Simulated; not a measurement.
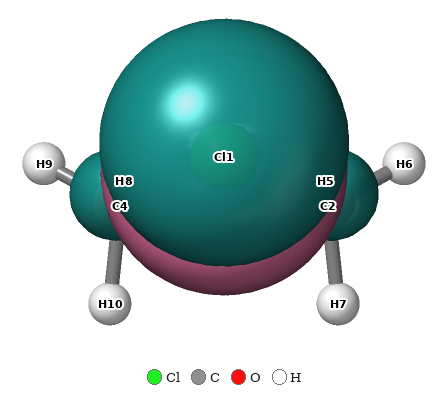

Cl···C₂H₆O (charge −1). The HOMO at ±0.08 Å⁻³ᐟ² (teal and pink are the two phases), seen from one side.

Geometry: PBE0-D4/def2-TZVPD.

The calculation used RKS PBE0-D4/def2-TZVPPD.

Input file:

```
crystal:
  periodic: [false, false, false]
  atoms:
    - {symbol: Cl, position_ang: [1.380903, 1.413387, -2.418990]}
    - {symbol: C, position_ang: [-0.282400, -1.138365, -0.338060]}
    - {symbol: O, position_ang: [-0.937454, -0.276091, 0.562683]}
    - {symbol: C, position_ang: [-0.115136, 0.816600, 0.899919]}
    - {symbol: H, position_ang: [0.118353, -0.587605, -1.199760]}
    - {symbol: H, position_ang: [-1.013068, -1.882033, -0.666507]}
    - {symbol: H, position_ang: [0.553271, -1.661220, 0.155924]}
    - {symbol: H, position_ang: [0.280824, 1.311433, 0.002803]}
    - {symbol: H, position_ang: [-0.722566, 1.513196, 1.483508]}
    - {symbol: H, position_ang: [0.737375, 0.490497, 1.518480]}
basis:
  gaussian: {orbitals: "def2-TZVPPD.json"}
total_charge: -1
hamiltonian: {xc: pbe0, dispersion: d4}
output: {orbitals: {seedname: orbitals}}
```

Launched as:

```sh
dft run in.yaml --threads 4 --pin off --events-out ev --progress --plain --max-ram 9574MiB
```

**Describe this orbital and give its energy.**

By Hirshfeld shares it lies mainly on Cl1 (about 90 %); largely a lone pair of Cl1. Its energy is −1.49 eV.

The PBE0-D4/def2-TZVPPD run behind this (10 atoms in its input) took 3 s of wall time on 4 threads of Arm Neoverse V1. The host was shared, and the program was a development build.
